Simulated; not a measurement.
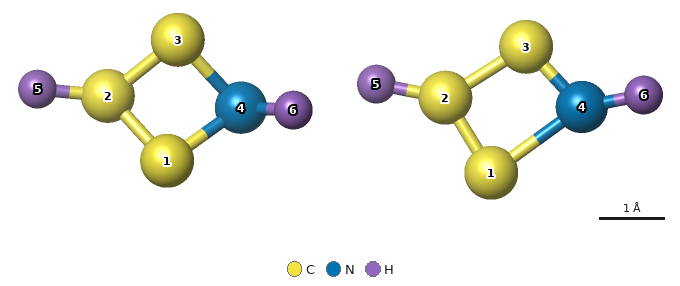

Two geometries of C3H2N (charge −1), drawn at one scale. One is the start of a relaxation, the other its converged end. A ball-and-stick model, seen at a tilt.

Theory: RKS PBE-D4/def2-SVPD. Set-up: force threshold 0.03 eV/Å; at most 250 steps.

**Which one is relaxed?**

The left one is the relaxed one. It is one of the separated reactants of a reaction. Over 10 geometry steps the energy falls by 129.1 kJ/mol. The largest force component goes from 4.5 to 0.014 eV/Å. C1 moves most after the best rigid fit: 0.37 Å. Largest moves by element: C 0.37 Å, H 0.29 Å, N 0.27 Å. Some distances before and after: C1–N4 1.734 → 1.474 Å, C3–N4 1.272 → 1.474 Å, C1–C2 1.364 → 1.428 Å, C2–C3 1.478 → 1.428 Å. Bond angles that change, for instance: C1–N4–H6 150.5° → 113.7°, C2–C3–N4 100.6° → 90.9°, C1–C2–C3 90.7° → 82.5°. Cost: 14 s on 2 threads of Arm Neoverse V1, on a shared host.
